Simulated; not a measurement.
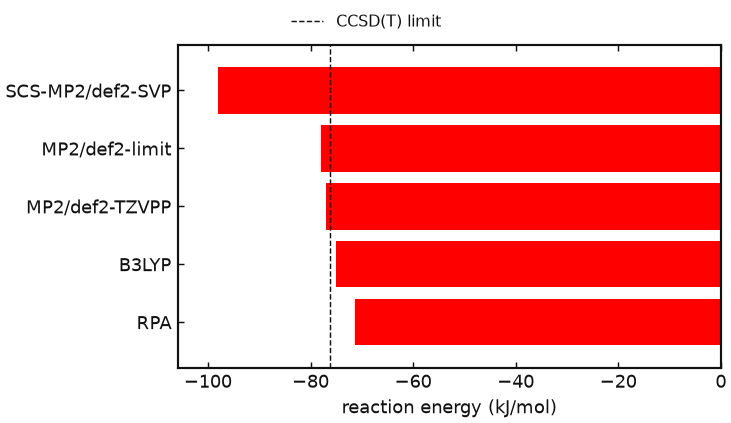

Electronic reaction energy of ScNH₄O₂ ([NH2][Sc]([OH])[OH]) + CH₄O (CO) → CH₅O₃Sc (C[O][Sc]([OH])[OH]) + NH₃ (N) (SMILES in brackets) at several levels (functionals in def2-TZVPP unless a basis is named), isolated molecules at PBE0-D4 triple-zeta geometries, minima by their frequencies, no zero-point or thermal terms. The line is frozen-core CCSD(T) at the basis limit (MP2 extrapolated from triple and quadruple zeta, plus CCSD(T) less MP2 in a smaller set). RPA holds a correlation term that converges slowly with the basis, so part of the distance to the limit is basis error. The distance of SCS-MP2/def2-SVP and MP2/def2-TZVPP to the limit includes basis error.

### What range do the values span, the line included?

From −98.0 kJ/mol (SCS-MP2/def2-SVP) to −71.3 kJ/mol (RPA).

### Which level comes closest to the line (CCSD(T) limit), and which misses most?

Closest MP2/def2-TZVPP (−77.0 kJ/mol), against −76.1 kJ/mol; farthest SCS-MP2/def2-SVP (−98.0 kJ/mol).

Note: no scalar relativity up to krypton; outer-core shells are correlated without core-valence functions, which makes the correlated values less sure; one conformer of each flexible molecule.
